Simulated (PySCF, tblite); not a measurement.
**C6H11As: geometry, infrared bands and NMR shifts**

Wanted: the infrared bands and NMR shifts of C6H11As (`CC#C[C@@H](C)[AsH]C`), by calculation.

Computed with tblite 0.8.0 and PySCF 2.14.0, with density-fitted response routines of our own, on a single molecule in the gas phase. Atoms are numbered from 0 throughout.

## 1. Starting geometry

18 atoms, charge 0, multiplicity 1; geometry from: force field or distance geometry start.

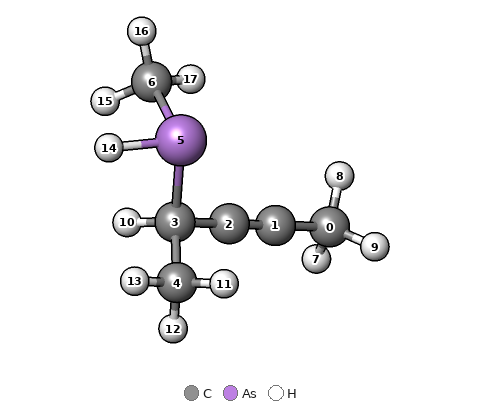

The starting geometry (carbon grey, arsenic purple, hydrogen white), atoms numbered.

## 2. Optimising the geometry with GFN2-xTB

Job settings and geometry (Å):

```
{"job": {"kind": "relax", "xc": "GFN2-xTB", "basis": "xTB"}, "charge": 0, "multiplicity": 1}
C     -3.046300     1.194000     0.363300
C     -1.808500     0.488400     0.099200
C     -0.762300    -0.106400    -0.097700
C      0.485800    -0.807400    -0.362500
C      0.367800    -1.659900    -1.611900
As     1.947700     0.497200    -0.559100
C      2.022700     0.930800     1.364300
H     -3.762400     0.524400     0.881100
H     -2.848700     2.074700     1.008800
H     -3.495600     1.532900    -0.594100
H      0.699500    -1.484000     0.505400
H      0.152200    -1.017600    -2.498300
H     -0.452300    -2.403200    -1.499600
H      1.323800    -2.204700    -1.799600
H      3.056300    -0.590400    -0.419900
H      2.075200    -0.003500     1.979200
H      2.922400     1.547500     1.575100
H      1.113900     1.493400     1.654500
```

Started as:

```sh
$ OMP_NUM_THREADS=1 python probes_run.py task.json out
```

This one command runs all jobs of the session in turn.

Log:

```text
step      E/eV     max force
  0    -564.41020    1.927
  1    -564.41387    4.964
  2    -564.52194    0.495
  3    -564.53171    0.203
  4    -564.53663    0.146
  5    -564.53859    0.119
  6    -564.54150    0.136
  7    -564.54333    0.129
  8    -564.54480    0.114
  9    -564.54562    0.082
 10    -564.54619    0.074
 11    -564.54657    0.055
 12    -564.54686    0.049
 13    -564.54710    0.048
 14    -564.54735    0.044
 15    -564.54760    0.050
 16    -564.54780    0.043
 17    -564.54794    0.033
 18    -564.54802    0.023
 19    -564.54808    0.020
 20    -564.54813    0.026
 21    -564.54819    0.028
 22    -564.54826    0.027
 23    -564.54833    0.023
 24    -564.54841    0.020
 25    -564.54847    0.020
 26    -564.54851    0.020
 27    -564.54856    0.017
 28    -564.54860    0.018
 29    -564.54864    0.017
 30    -564.54868    0.017
 31    -564.54872    0.015
 32    -564.54876    0.019
 33    -564.54880    0.018
 34    -564.54883    0.014
 35    -564.54886    0.014
 36    -564.54888    0.013
 37    -564.54891    0.015
 38    -564.54895    0.015
 39    -564.54899    0.016
 40    -564.54904    0.021
 41    -564.54910    0.026
 42    -564.54916    0.023
 43    -564.54921    0.020
 44    -564.54924    0.016
 45    -564.54926    0.010
 46    -564.54928    0.010
```

Along the way: (not every step is listed)

| step | energy from step 0 (eV) | largest force (eV/Å) |
| --- | --- | --- |
| 0 | 0.0000 | 1.9268 |
| 1 | -0.0037 | 4.9637 |
| 2 | -0.1117 | 0.4946 |
| 3 | -0.1215 | 0.2026 |
| 4 | -0.1264 | 0.1464 |
| 5 | -0.1284 | 0.1190 |
| 6 | -0.1313 | 0.1362 |
| 7 | -0.1331 | 0.1293 |
| 8 | -0.1346 | 0.1141 |
| 11 | -0.1364 | 0.0546 |
| 14 | -0.1372 | 0.0445 |
| 17 | -0.1377 | 0.0331 |
| 20 | -0.1379 | 0.0256 |
| 23 | -0.1381 | 0.0230 |
| 26 | -0.1383 | 0.0202 |
| 29 | -0.1384 | 0.0170 |
| 32 | -0.1386 | 0.0192 |
| 35 | -0.1387 | 0.0143 |
| 38 | -0.1387 | 0.0145 |
| 41 | -0.1389 | 0.0260 |
| 42 | -0.1390 | 0.0226 |
| 43 | -0.1390 | 0.0195 |
| 44 | -0.1390 | 0.0162 |
| 45 | -0.1391 | 0.0103 |
| 46 | -0.1391 | 0.0097 |

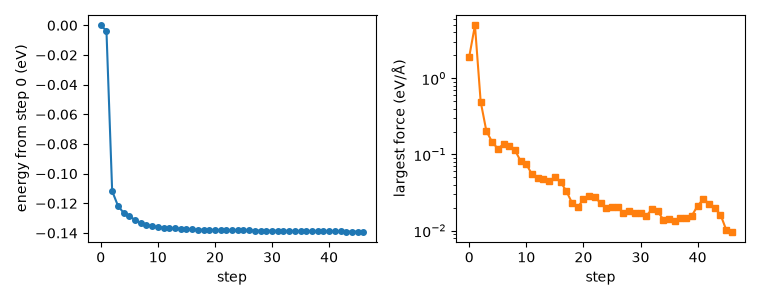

Energy and force, step by step.

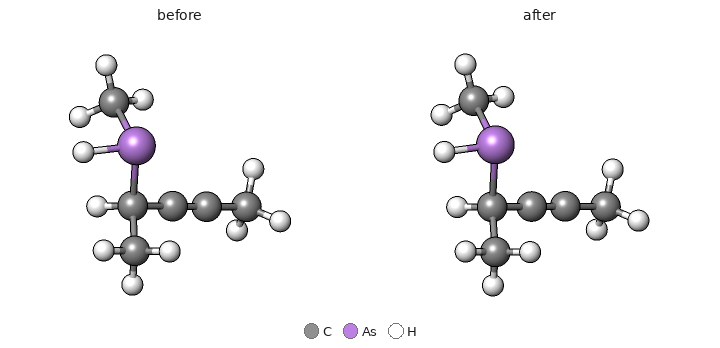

Before and after, at one scale.

Distances of close pairs at the start and the end, largest changes first:

| bond | before (Å) | after (Å) | change (Å) |
| --- | --- | --- | --- |
| C3–As5 | 1.969 | 2.016 | +0.046 |
| As5–H14 | 1.559 | 1.515 | -0.044 |
| C6–H15 | 1.120 | 1.089 | -0.031 |
| C4–H11 | 1.116 | 1.090 | -0.025 |
| C4–H13 | 1.116 | 1.091 | -0.025 |
| C3–H10 | 1.121 | 1.098 | -0.023 |
| C4–H12 | 1.113 | 1.090 | -0.023 |
| C6–H16 | 1.111 | 1.090 | -0.021 |

The next job starts from the end point, and lists it.

## 3. Harmonic vibrations with GFN2-xTB

Job settings and geometry (Å):

```
{"job": {"kind": "ir", "xc": "GFN2-xTB", "basis": "xTB"}, "charge": 0, "multiplicity": 1}
C     -3.020449     1.179595     0.359588
C     -1.783025     0.467616     0.114570
C     -0.763867    -0.133960    -0.085346
C      0.465473    -0.843667    -0.361066
C      0.338459    -1.673594    -1.638210
As     1.963769     0.494837    -0.522721
C      2.035475     0.955887     1.392786
H     -3.736706     0.531265     0.865000
H     -2.833624     2.052533     0.985244
H     -3.450797     1.510815    -0.585606
H      0.688977    -1.501824     0.489026
H      0.110258    -1.026337    -2.485255
H     -0.459243    -2.410256    -1.543508
H      1.275622    -2.193412    -1.842788
H      3.035952    -0.571189    -0.427793
H      2.036898     0.066984     2.022174
H      2.926854     1.543317     1.610742
H      1.161214     1.557705     1.641505
```

Log:

```text
mode    cm-1     km/mol
  1     -28.3      0.02
  2      45.4      0.87
  3      73.7      0.20
  4     133.4      1.15
  5     140.6      0.46
  6     165.7      0.59
  7     211.9      0.35
  8     237.0      4.49
  9     244.5      2.98
 10     282.6      0.04
 11     335.6      6.69
 12     460.8      0.51
 13     556.5     11.54
 14     572.5     58.89
 15     668.5      3.34
 16     703.4     47.98
 17     793.1     15.30
 18     810.7     38.78
 19     891.7     81.45
 20     981.7      4.67
 21    1024.2      9.05
 22    1026.3      7.25
 23    1033.6      6.09
 24    1077.5      2.60
 25    1147.6     14.18
 26    1203.3     25.87
 27    1284.3      4.73
 28    1310.9      1.74
 29    1393.1      0.92
 30    1402.5      1.75
 31    1455.8      0.84
 32    1461.4      0.63
 33    1462.2      5.94
 34    1462.2      4.52
 35    1483.9      2.29
 36    1494.1      5.18
 37    1847.6    832.83
 38    2398.1      0.84
 39    2860.4     53.12
 40    2982.9     26.28
 41    2983.9     34.62
 42    2986.3     44.52
 43    2989.1     25.84
 44    2993.9     29.30
 45    2996.7     26.78
 46    3000.1     55.04
 47    3005.3     38.45
 48    3007.0     28.61
```

The strongest bands and the atoms that carry them (share of the mass-weighted mode):

| cm⁻¹ | km/mol | atoms |
| --- | --- | --- |
| 572 | 58.9 | C6 64 %, As5 17 % |
| 703 | 48.0 | H14 56 %, C3 18 %, C0 12 % |
| 811 | 38.8 | H16 42 %, H15 32 %, C6 16 % |
| 892 | 81.5 | H14 35 %, H17 26 %, H15 16 %, C6 15 % |
| 1848 | 832.8 | H14 99 % |
| 2860 | 53.1 | H10 93 % |
| 2986 | 44.5 | H13 88 % |
| 3000 | 55.0 | H11 50 %, H12 39 % |

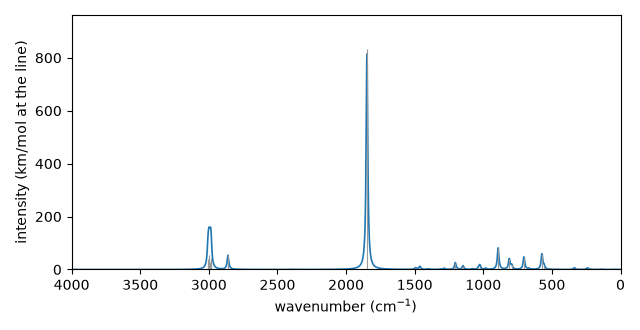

The infrared spectrum from these modes, unscaled. Lines are broadened to a width of 14 cm⁻¹ (Lorentzian).

## 4. Nuclear shieldings: PBE0/pcSseg-1

Same as in step 3 but for these lines:

```diff
@@ -1,2 +1,2 @@
-{"job": {"kind": "ir", "xc": "GFN2-xTB", "basis": "xTB"}, "charge": 0, "multiplicity": 1}
+{"job": {"kind": "nmr", "xc": "PBE0", "basis": "pcSseg-1"}, "charge": 0, "multiplicity": 1}
 C     -3.020449     1.179595     0.359588
```

Method: GIAO PBE0/pcSseg-1 NMR shielding, non-relativistic, gas phase.

Log:

```text
coarse grid: 65608 points
cycle   1  E = -2470.1740003256  dE = -2.228e-01  |g| = 8.015e-01  |ddm| = 4.299e+00
cycle   2  E = -2470.1674571138  dE =  6.543e-03  |g| = 6.803e-01  |ddm| = 1.134e+00
cycle   3  E = -2470.2366778050  dE = -6.922e-02  |g| = 1.303e-01  |ddm| = 7.191e-01
cycle   4  E = -2470.2397267292  dE = -3.049e-03  |g| = 6.443e-02  |ddm| = 1.902e-01
cycle   5  E = -2470.2406706679  dE = -9.439e-04  |g| = 1.875e-02  |ddm| = 6.077e-02
cycle   6  E = -2470.2407604547  dE = -8.979e-05  |g| = 3.557e-03  |ddm| = 1.959e-02
cycle   7  E = -2470.2407634786  dE = -3.024e-06  |g| = 7.993e-04  |ddm| = 4.268e-03
final grid: 139416 points
cycle   8  E = -2470.2407682569  dE = -3.019e-08  |g| = 8.878e-04  |ddm| = 4.673e-03
cycle   9  E = -2470.2407681347  dE =  1.221e-07  |g| = 1.145e-03  |ddm| = 2.482e-03
cycle  10  E = -2470.2407684582  dE = -3.235e-07  |g| = 2.413e-04  |ddm| = 1.318e-03
cycle  11  E = -2470.2407684724  dE = -1.424e-08  |g| = 4.906e-05  |ddm| = 2.281e-04
cycle  12  E = -2470.2407684729  dE = -4.720e-10  |g| = 6.891e-06  |ddm| = 4.762e-05
converged SCF energy = -2470.2407684729

GIAO shielding tensors (ppm)
atom      isotropic    diamagn.    paramagn.     s11        s22        s33       span
  0 C      181.921     253.824     -71.903    174.219    174.900    196.645     22.426
  1 C      101.990     268.956    -166.966     23.398     25.098    257.475    234.077
  2 C       98.155     263.537    -165.382      4.539     10.799    279.128    274.589
  3 C      159.636     247.065     -87.429    147.465    160.994    170.449     22.984
  4 C      163.601     245.606     -82.005    147.883    156.236    186.684     38.801
  5 As    1496.656    2874.769   -1378.114   1341.717   1492.195   1656.056    314.339
  6 C      179.841     248.794     -68.953    163.347    184.481    191.695     28.348
  7 H       29.705      28.377       1.329     24.356     27.761     36.999     12.644
  8 H       29.746      30.221      -0.474     24.147     28.563     36.529     12.382
  9 H       29.707      28.745       0.961     24.323     28.106     36.691     12.368
 10 H       28.824      32.354      -3.530     25.450     27.005     34.018      8.567
 11 H       30.232      29.798       0.434     26.722     28.561     35.414      8.692
 12 H       29.990      29.175       0.816     25.387     27.383     37.200     11.813
 13 H       30.502      29.641       0.861     25.044     28.957     37.505     12.461
 14 H       28.030      31.028      -2.999     21.150     24.200     38.739     17.589
 15 H       30.265      30.773      -0.509     25.072     27.789     37.933     12.861
 16 H       30.781      28.393       2.387     25.266     27.175     39.902     14.635
 17 H       30.442      31.419      -0.977     25.015     29.207     37.104     12.088
```

Run time: 57 s. Hardware: 1 thread of Arm Neoverse N1, shared host; peak memory 0.82 GiB.

The references, computed at this level on geometries of the same kind, shield at (ppm): 1H TMS 31.72, 13C TMS 186.9, 75As AsH3 1989. Their shielding less the atom's gives the shift. The references are single molecules in the gas phase. Shifts against hydride references such as AlH4− lie on their own scale. Atoms listed in one row are averaged.

| atoms | environment | σ (ppm) | δ (ppm) |
| --- | --- | --- | --- |
| C2 | alkyne carbon | 98.2 | 88.8 |
| C1 | alkyne carbon | 102.0 | 84.9 |
| C3 | propargylic sp3 CH bonded to As | 159.6 | 27.3 |
| C4 | methyl carbon | 163.6 | 23.3 |
| C6 | methyl carbon bonded to As | 179.8 | 7.1 |
| C0 | propargylic methyl carbon | 181.9 | 5.0 |
| H14 | hydrogen on an arsenic bonded to 2 C | 28.03 | 3.69 |
| H10 | hydrogen on a propargylic sp3 CH bonded to As | 28.82 | 2.89 |
| H7, H8, H9 | hydrogen on a propargylic methyl carbon | 29.72 | 2.00 |
| H11, H12, H13 | hydrogen on a methyl carbon | 30.24 | 1.48 |
| H15, H16, H17 | hydrogen on a methyl carbon bonded to As | 30.50 | 1.22 |
| As5 | arsenic bonded to 2 C, H | 1497 | 492 |

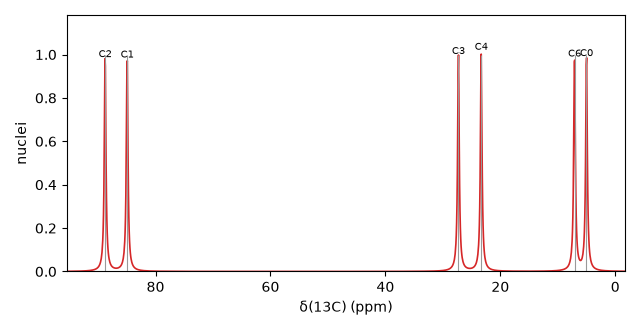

13C lines at the computed shifts, without couplings. Lines are broadened to a width of 0.34 ppm (Lorentzian).

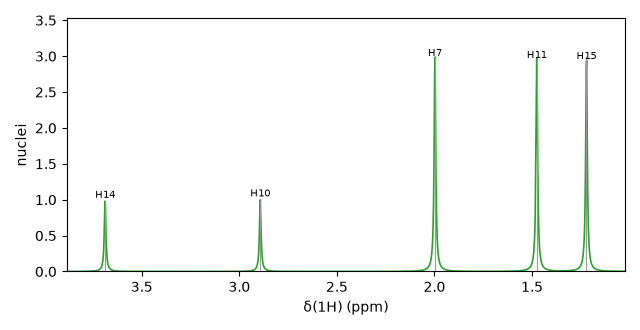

1H lines at the computed shifts, without couplings. Lines are broadened to a width of 0.01 ppm (Lorentzian).

The run also stored atomic charges by several schemes (e):

| atoms | Mulliken | IAO | Hirshfeld | ESP fit |
| --- | --- | --- | --- | --- |
| C0 | -0.19 | -0.43 | -0.10 | -0.61 |
| C1 | -0.34 | -0.07 | -0.06 | 0.27 |
| C2 | 0.13 | -0.08 | -0.07 | -0.46 |
| C3 | -0.51 | -0.27 | -0.06 | 0.31 |
| C4 | -0.19 | -0.41 | -0.12 | -0.68 |
| As5 | 0.12 | 0.37 | 0.18 | -0.15 |
| C6 | -0.43 | -0.61 | -0.18 | -0.16 |

Hirshfeld charges:

C0 -0.10; C1 -0.06; C2 -0.07; C3 -0.06; C4 -0.12; As5 0.18; C6 -0.18; H7 0.06; H8 0.06; H9 0.06; H10 0.04; H11 0.04; H12 0.04; H13 0.04; H14 -0.04; H15 0.04; H16 0.04; H17 0.04

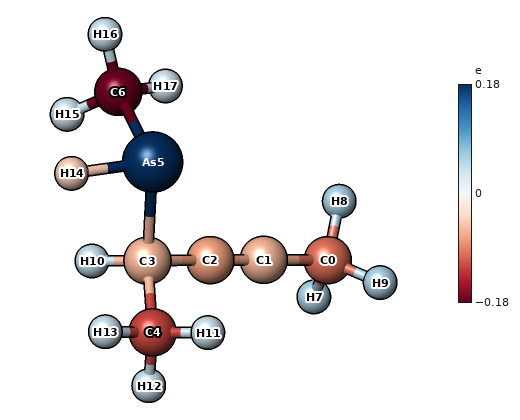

Hirshfeld charges, as colours on the atoms.

Mayer bond orders: C0–C1 1.23, C1–C2 2.59, C2–C3 0.97, C3–C4 1.02, C3–As5 0.96, As5–C6 1.03.

## 5. Outcome

| quantity | value |
| --- | --- |
| strongest single infrared mode (GFN2-xTB) | 1848 cm⁻¹, 833 km/mol |
| zero-point energy (GFN2-xTB) | 90.2 kcal/mol |
| 13C shifts against TMS (PBE0/pcSseg-1) | 88.8, 84.9, 27.3, 23.3, 7.1, 5.0 ppm |
| 1H shifts against TMS (PBE0/pcSseg-1, means over atoms taken as alike) | 3.69, 2.89, 2.00, 1.48, 1.22 ppm |
| 75As shifts against AsH3 (PBE0/pcSseg-1) | 492 ppm |

What this shows: The optimisation took 46 steps and gained 0.139 eV; among the close pairs (by a distance rule), C3–As5 changed most, from 1.969 to 2.016 Å. The lowest mode is imaginary (28i cm⁻¹), so the xTB geometry is not a minimum. The strongest single mode, at 1848 cm⁻¹, moves mainly H14. GFN2-xTB is a fitted tight-binding method: band positions and strengths are rough. Its intensities can rank the bands wrongly. At PBE0/pcSseg-1: The widest tensor belongs to As5: span 314 ppm, with a paramagnetic part of -1378 ppm. Spin-orbit coupling is left out, which matters for shieldings and couplings at and beside the heavy atoms.
